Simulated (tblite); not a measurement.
**Run report: BSi3H9O3 (charge +1), geometry relaxation**

BSi3H9O3, charge +1, multiplicity 2, computed with GFN2-xTB geometry optimisation, gas phase (tblite 0.8.0).

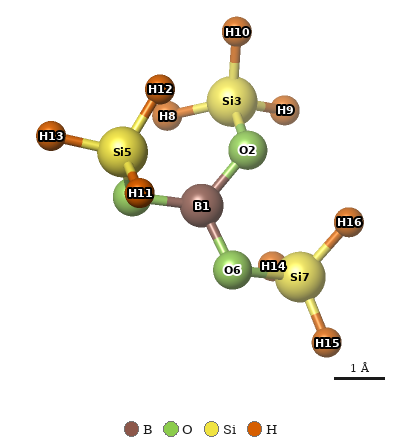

Figure 1. The structure as given in the input (ball-and-stick view, seen at a tilt; atoms are numbered from 1 in the order of the input).

### The input
```
{"job": {"kind": "relax", "xc": "GFN2-xTB", "basis": "xTB"}, "charge": 1, "multiplicity": 2}
B     -0.124487    -0.389790    -0.475055
O      0.298133     0.260942     0.760900
Si     0.741133     1.881079     0.621286
O     -1.343350    -0.049211    -1.179927
Si    -2.745854    -0.192530    -0.204759
O      0.421530    -1.736272    -0.702914
Si     2.102980    -1.615984    -0.274510
H      0.434495     2.468812    -0.705143
H      2.194034     2.029224     0.844968
H      0.080646     2.610788     1.715501
H     -3.106776    -1.613801    -0.013652
H     -2.599525     0.514134     1.064612
H     -3.867474     0.410868    -0.945756
H      2.616505    -0.481841    -1.042266
H      2.690442    -2.867439    -0.632088
H      2.251807    -1.255966     1.160903
```

The first line tells a small driver script what to run in tblite; the rest is the geometry in Å.

Run as:
```bash
OMP_NUM_THREADS=1 python <driver script> task.json out
```

### The program's output
```
step      E/eV     max force
  0    -625.18957    4.215
  1    -625.82709    2.706
  2    -626.30597    1.902
  3    -626.40634    0.835
  4    -626.50439    0.743
  5    -626.59717    0.974
  6    -626.68345    0.933
  7    -626.77016    0.697
  8    -626.82695    0.525
  9    -626.87300    0.538
 10    -626.91157    0.440
 11    -626.95024    0.476
 12    -627.00414    0.876
 13    -627.08709    1.308
 14    -627.18377    1.260
 15    -627.25053    0.744
 16    -627.28203    0.383
 17    -627.30035    0.440
 18    -627.31323    0.730
 19    -627.32898    0.560
 20    -627.34214    0.285
 21    -627.35730    0.342
 22    -627.36663    0.344
 23    -627.37966    0.366
 24    -627.38976    0.263
 25    -627.39901    0.280
 26    -627.40501    0.217
 27    -627.40913    0.160
 28    -627.41231    0.148
 29    -627.41651    0.196
 30    -627.42273    0.287
 31    -627.42974    0.249
 32    -627.43514    0.180
 33    -627.43797    0.118
 34    -627.43959    0.138
 35    -627.44185    0.179
 36    -627.44443    0.148
 37    -627.44724    0.141
 38    -627.45056    0.156
 39    -627.45532    0.205
 40    -627.46118    0.229
 41    -627.46546    0.124
 42    -627.46751    0.091
 43    -627.46853    0.107
 44    -627.46966    0.114
 45    -627.47123    0.096
 46    -627.47300    0.103
 47    -627.47480    0.110
 48    -627.47679    0.148
 49    -627.47905    0.157
 50    -627.48118    0.118
 51    -627.48245    0.060
 52    -627.48301    0.065
 53    -627.48350    0.066
 54    -627.48425    0.084
 55    -627.48536    0.129
 56    -627.48679    0.149
 57    -627.48816    0.126
 58    -627.48921    0.092
 59    -627.48987    0.073
 60    -627.49036    0.056
 61    -627.49080    0.056
 62    -627.49138    0.071
 63    -627.49219    0.103
 64    -627.49333    0.110
 65    -627.49457    0.079
 66    -627.49541    0.059
 67    -627.49582    0.047
 68    -627.49612    0.048
 69    -627.49640    0.048
 70    -627.49683    0.065
 71    -627.49753    0.068
 72    -627.49851    0.083
 73    -627.49942    0.078
 74    -627.49985    0.106
 75    -627.50023    0.038
 76    -627.50045    0.033
 77    -627.50076    0.045
 78    -627.50102    0.044
 79    -627.50138    0.047
 80    -627.50171    0.044
 81    -627.50209    0.040
 82    -627.50244    0.045
 83    -627.50273    0.043
 84    -627.50293    0.037
 85    -627.50308    0.028
 86    -627.50323    0.035
 87    -627.50335    0.027
 88    -627.50343    0.025
 89    -627.50350    0.021
 90    -627.50360    0.042
 91    -627.50374    0.055
 92    -627.50392    0.056
 93    -627.50407    0.031
 94    -627.50415    0.018
 95    -627.50419    0.017
 96    -627.50425    0.018
 97    -627.50431    0.019
 98    -627.50438    0.024
 99    -627.50446    0.027
100    -627.50454    0.026
101    -627.50462    0.021
102    -627.50466    0.014
103    -627.50469    0.013
104    -627.50472    0.014
105    -627.50475    0.016
106    -627.50479    0.018
107    -627.50485    0.021
108    -627.50491    0.018
109    -627.50495    0.016
110    -627.50497    0.013
111    -627.50500    0.016
112    -627.50503    0.019
113    -627.50506    0.017
114    -627.50509    0.013
115    -627.50512    0.012
116    -627.50516    0.017
117    -627.50520    0.027
118    -627.50527    0.034
119    -627.50534    0.029
120    -627.50542    0.020
121    -627.50547    0.018
122    -627.50553    0.021
123    -627.50561    0.031
124    -627.50571    0.034
125    -627.50583    0.031
126    -627.50596    0.028
127    -627.50607    0.030
128    -627.50616    0.027
129    -627.50624    0.024
130    -627.50632    0.018
131    -627.50639    0.019
132    -627.50645    0.034
133    -627.50654    0.038
134    -627.50665    0.034
135    -627.50679    0.024
136    -627.50687    0.022
137    -627.50699    0.033
138    -627.50709    0.033
139    -627.50721    0.024
140    -627.50733    0.029
141    -627.50747    0.031
142    -627.50761    0.034
143    -627.50774    0.031
144    -627.50787    0.033
145    -627.50802    0.034
146    -627.50817    0.030
147    -627.50834    0.034
148    -627.50852    0.033
149    -627.50872    0.043
150    -627.50893    0.044
151    -627.50915    0.033
152    -627.50934    0.032
153    -627.50949    0.027
154    -627.50962    0.032
155    -627.50979    0.041
156    -627.51001    0.041
157    -627.51028    0.042
158    -627.51049    0.035
159    -627.51069    0.045
160    -627.51089    0.051
161    -627.51109    0.070
162    -627.51135    0.051
163    -627.51174    0.118
164    -627.51203    0.063
165    -627.51242    0.041
166    -627.51274    0.058
167    -627.51296    0.032
168    -627.51320    0.031
169    -627.51331    0.035
170    -627.51339    0.024
171    -627.51346    0.024
172    -627.51352    0.016
173    -627.51357    0.014
174    -627.51359    0.014
175    -627.51362    0.010
176    -627.51364    0.011
177    -627.51368    0.013
178    -627.51371    0.012
179    -627.51373    0.009
180    -627.51374    0.007
```

### Trajectory as extended XYZ (Å, eV, eV/Å), 7 of the 27 frames kept, from step=0 to step=180
```
16
Properties=species:S:1:pos:R:3:forces:R:3 step=0 energy=-625.18957
B    -0.1245   -0.3898   -0.4751   -1.5840  -2.4370   0.6620
O     0.2981    0.2609    0.7609   -0.2710   0.6400  -3.3260
Si    0.7411    1.8811    0.6213   -0.3460  -0.0520   0.1040
O    -1.3434   -0.0492   -1.1799    1.0550  -0.6530   3.0370
Si   -2.7459   -0.1925   -0.2048    0.7050   0.1970  -0.8080
O     0.4215   -1.7363   -0.7029    1.2300   3.9080   0.9910
Si    2.1030   -1.6160   -0.2745   -1.3570  -0.2570  -0.2090
H     0.4345    2.4688   -0.7051    0.0190  -0.2850   0.2640
H     2.1940    2.0292    0.8450    0.0370  -0.3020   0.0070
H     0.0806    2.6108    1.7155   -0.0940  -0.2750   0.0390
H    -3.1068   -1.6138   -0.0137    0.1350  -0.0120  -0.1180
H    -2.5995    0.5141    1.0646    0.1650   0.0120   0.0500
H    -3.8675    0.4109   -0.9458    0.2280   0.0180  -0.3600
H     2.6165   -0.4818   -1.0423    0.1760   0.2230  -0.0680
H     2.6904   -2.8674   -0.6321   -0.0460  -0.5910  -0.1410
H     2.2518   -1.2560    1.1609   -0.0520  -0.1340  -0.1230
16
Properties=species:S:1:pos:R:3:forces:R:3 step=28 energy=-627.41231
B    -0.2023   -0.4174   -0.3125    0.0450  -0.0240  -0.0450
O     0.1044    0.7888    0.1814   -0.0780   0.0390   0.0900
Si    0.7733    2.2044    0.5485   -0.0310   0.0530  -0.0610
O    -1.4820   -0.7812   -0.4514    0.0080   0.0620   0.0660
Si   -3.0121   -0.3438   -0.1399   -0.0160   0.0320  -0.0010
O     0.8064   -1.2426   -0.6349    0.0230  -0.1310   0.0650
Si    2.3423   -1.6515   -0.3377    0.0400   0.0040   0.0560
H     0.5243    3.0373   -0.6269    0.0720   0.0680   0.0560
H     2.2080    2.0037    0.8602   -0.1140  -0.0040  -0.0080
H     0.0316    2.5782    1.7706    0.0900   0.0060  -0.0300
H    -3.6800   -1.6347    0.1142    0.0560  -0.0340  -0.0630
H    -3.0682    0.4234    1.1196    0.0000   0.0010   0.0320
H    -3.4690    0.4318   -1.2906   -0.0190  -0.0550  -0.0500
H     3.2247   -0.7554   -1.0933   -0.0390  -0.0130  -0.0410
H     2.3900   -3.0429   -0.8307   -0.0590   0.0070  -0.0580
H     2.5527   -1.6250    1.1156    0.0220  -0.0100  -0.0070
16
Properties=species:S:1:pos:R:3:forces:R:3 step=63 energy=-627.49219
B    -0.1920   -0.2910   -0.1028   -0.0170   0.0330  -0.0330
O     0.1157    0.9849    0.1609    0.0280  -0.0110   0.0340
Si    0.8511    2.3562    0.5754    0.0080   0.0070  -0.0240
O    -1.4720   -0.6534   -0.2468   -0.0190  -0.0050   0.0400
Si   -3.0699   -0.4508   -0.1590   -0.0400   0.0210  -0.0730
O     0.7802   -1.2023   -0.2359   -0.0040   0.0020  -0.0160
Si    2.3021   -1.7269   -0.3369    0.0000   0.0580  -0.0090
H     0.7097    3.2192   -0.6004   -0.0090  -0.0030   0.0100
H     2.2865    2.0783    0.8096    0.0050  -0.0130  -0.0010
H     0.1960    2.7649    1.8179    0.0040   0.0190   0.0120
H    -3.5447   -1.8542   -0.1084    0.0080   0.0400  -0.0080
H    -3.4275    0.3273    1.0286    0.0250  -0.0350  -0.0240
H    -3.4745    0.1484   -1.4484    0.0280  -0.0640   0.0750
H     3.0548   -0.8199   -1.2138   -0.0010  -0.0250   0.0150
H     2.1228   -3.0450   -0.9771   -0.0220  -0.0340  -0.0320
H     2.8059   -1.8629    1.0294    0.0070   0.0100   0.0350
16
Properties=species:S:1:pos:R:3:forces:R:3 step=91 energy=-627.50374
B    -0.1973   -0.1960   -0.0085    0.0040  -0.0320  -0.0010
O     0.1607    1.0413    0.3548   -0.0040  -0.0010  -0.0010
Si    0.9566    2.4237    0.5761    0.0040   0.0070   0.0200
O    -1.4879   -0.5154   -0.1253    0.0210  -0.0050  -0.0090
Si   -3.0920   -0.5461   -0.2400    0.0090  -0.0050   0.0060
O     0.7430   -1.1204   -0.2544   -0.0090   0.0200   0.0040
Si    2.2280   -1.7433   -0.3530   -0.0200   0.0510   0.0020
H     0.7325    3.2284   -0.6191    0.0100   0.0030  -0.0040
H     2.3838    2.1153    0.8149   -0.0120  -0.0090  -0.0080
H     0.3873    2.9229    1.8393    0.0050   0.0020  -0.0060
H    -3.4223   -1.9847   -0.1046   -0.0010  -0.0030   0.0010
H    -3.6414    0.1432    0.9388    0.0030   0.0010   0.0080
H    -3.4355    0.0060   -1.5463   -0.0020   0.0000  -0.0120
H     3.0207   -0.8811   -1.2446    0.0000  -0.0110   0.0090
H     1.9599   -3.0238   -1.0397   -0.0060  -0.0150  -0.0040
H     2.7479   -1.8970    1.0036   -0.0020  -0.0040  -0.0060
16
Properties=species:S:1:pos:R:3:forces:R:3 step=119 energy=-627.50534
B    -0.2129   -0.1800   -0.0218    0.0070   0.0000   0.0040
O     0.1079    1.0611    0.3679    0.0030   0.0000  -0.0040
Si    0.9716    2.4059    0.5800   -0.0070   0.0060   0.0140
O    -1.4908   -0.5302   -0.1762    0.0090  -0.0010   0.0010
Si   -3.0987   -0.5526   -0.2271   -0.0120   0.0170   0.0200
O     0.7528   -1.0773   -0.2604   -0.0050  -0.0080  -0.0050
Si    2.2290   -1.7160   -0.3512    0.0060   0.0050   0.0080
H     0.7745    3.2190   -0.6160    0.0110  -0.0010  -0.0020
H     2.3859    2.0467    0.8139   -0.0120  -0.0040  -0.0030
H     0.4051    2.9338    1.8333    0.0100  -0.0030  -0.0070
H    -3.4235   -1.9943   -0.1102   -0.0010  -0.0170   0.0020
H    -3.6127    0.1494    0.9557   -0.0020  -0.0040  -0.0170
H    -3.4696   -0.0348   -1.5441   -0.0050   0.0040  -0.0030
H     3.0375   -0.8661   -1.2360    0.0020   0.0040  -0.0050
H     1.9489   -3.0036   -1.0227    0.0010  -0.0070  -0.0110
H     2.7392   -1.8880    1.0073   -0.0040   0.0080   0.0080
16
Properties=species:S:1:pos:R:3:forces:R:3 step=154 energy=-627.50962
B    -0.2792   -0.1517   -0.0833   -0.0120   0.0080   0.0000
O     0.0596    1.0877    0.3027    0.0050   0.0050   0.0000
Si    1.0830    2.3078    0.5685   -0.0060  -0.0080   0.0090
O    -1.5600   -0.4955   -0.2128   -0.0120  -0.0010  -0.0100
Si   -3.1659   -0.5958   -0.1899    0.0160  -0.0040   0.0070
O     0.6809   -1.0541   -0.3412   -0.0060  -0.0040   0.0160
Si    2.2064   -1.5776   -0.3317   -0.0060  -0.0180   0.0010
H     1.0513    3.1524   -0.6203   -0.0070  -0.0060  -0.0120
H     2.4293    1.7664    0.8545   -0.0030  -0.0050   0.0000
H     0.5313    2.8855    1.8060    0.0080  -0.0030  -0.0010
H    -3.4228   -2.0515   -0.0655    0.0000  -0.0170   0.0180
H    -3.6793    0.1490    0.9582    0.0050  -0.0030  -0.0050
H    -3.5999   -0.1871   -1.5315    0.0030   0.0260  -0.0190
H     3.0091   -0.6724   -1.1657    0.0170   0.0220   0.0010
H     2.0602   -2.8801   -1.0140   -0.0140  -0.0030  -0.0100
H     2.6403   -1.7099    1.0581    0.0110   0.0120   0.0060
16
Properties=species:S:1:pos:R:3:forces:R:3 step=180 energy=-627.51374
B    -0.3265   -0.0881   -0.0319   -0.0010  -0.0030   0.0020
O     0.0655    1.1431    0.3283    0.0020   0.0000  -0.0040
Si    1.1820    2.2854    0.5611    0.0000  -0.0030   0.0000
O    -1.6195   -0.3820   -0.1307   -0.0040  -0.0040   0.0000
Si   -3.1911   -0.6899   -0.2625    0.0050  -0.0020   0.0030
O     0.6007   -1.0279   -0.2888    0.0010  -0.0010  -0.0010
Si    2.1421   -1.5079   -0.3231   -0.0020  -0.0030   0.0020
H     1.2140    3.0932   -0.6522   -0.0050  -0.0020   0.0040
H     2.4859    1.6329    0.8391    0.0010   0.0020  -0.0060
H     0.7151    2.9097    1.8085    0.0060   0.0040   0.0000
H    -3.3363   -2.1376    0.0209    0.0000   0.0040  -0.0030
H    -3.8403    0.0025    0.8696    0.0010   0.0020   0.0010
H    -3.5852   -0.2779   -1.6029   -0.0010  -0.0020  -0.0020
H     2.9193   -0.5466   -1.1249    0.0030   0.0060   0.0010
H     2.0064   -2.7741   -1.0699   -0.0010   0.0040  -0.0030
H     2.6120   -1.6617    1.0518   -0.0040  -0.0030   0.0050
```

### Key numbers

```tsv
quantity	value
outcome	converged
total energy	−627.5137 eV
hardware	1 CPU thread, shared host
wall time	4.9 s
peak memory	0.16 GiB
```

Hardware: one thread of Arm Neoverse V1. The machine was shared with other jobs.
